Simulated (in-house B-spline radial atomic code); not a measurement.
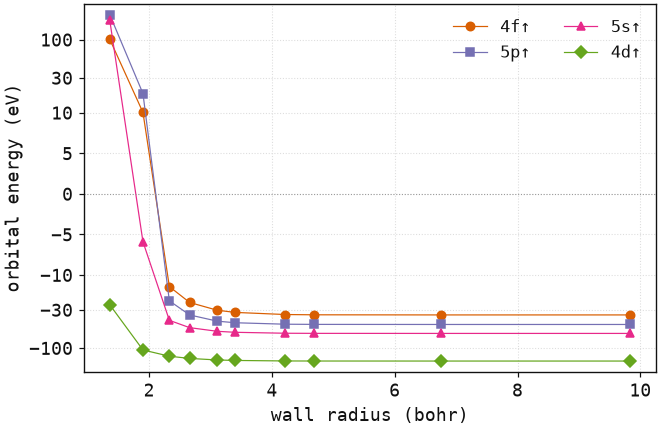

System: the Nd³⁺ ion, configuration [Xe] 4f3 (high spin). It is put inside a hard spherical wall of varying radius. Level of theory: non-relativistic PBE, spin-polarised, spherical fractional occupations, point nucleus, hard spherical wall, basis-set limit. Computed with an in-house B-spline radial code. The plot shows the outer orbital energies (spin up), on a scale that is linear within ±10 eV and logarithmic beyond.

> How do the levels move, and do any cross?

The levels rise as the wall closes in: 4f↑ goes from −35.4 eV at 9.83 bohr to 100.5 eV at 1.36 bohr and passes zero between 2.33 and 1.9 bohr. On compression 4f↑ drops below 5p↑ between 2.33 and 1.9 bohr and 4f↑ drops below 5s↑ between 1.9 and 1.36 bohr; in each crossing pair the level of higher l rises less. The fastest to rise is 5p↑ (by 266.1 eV), the slowest 4d↑ (by 125.7 eV): the wall presses hardest on the most extended orbitals.

Run times: 10 timed runs behind this took 0.13 to 0.18 s of wall time each (median 0.15 s), on one thread (processor not recorded).
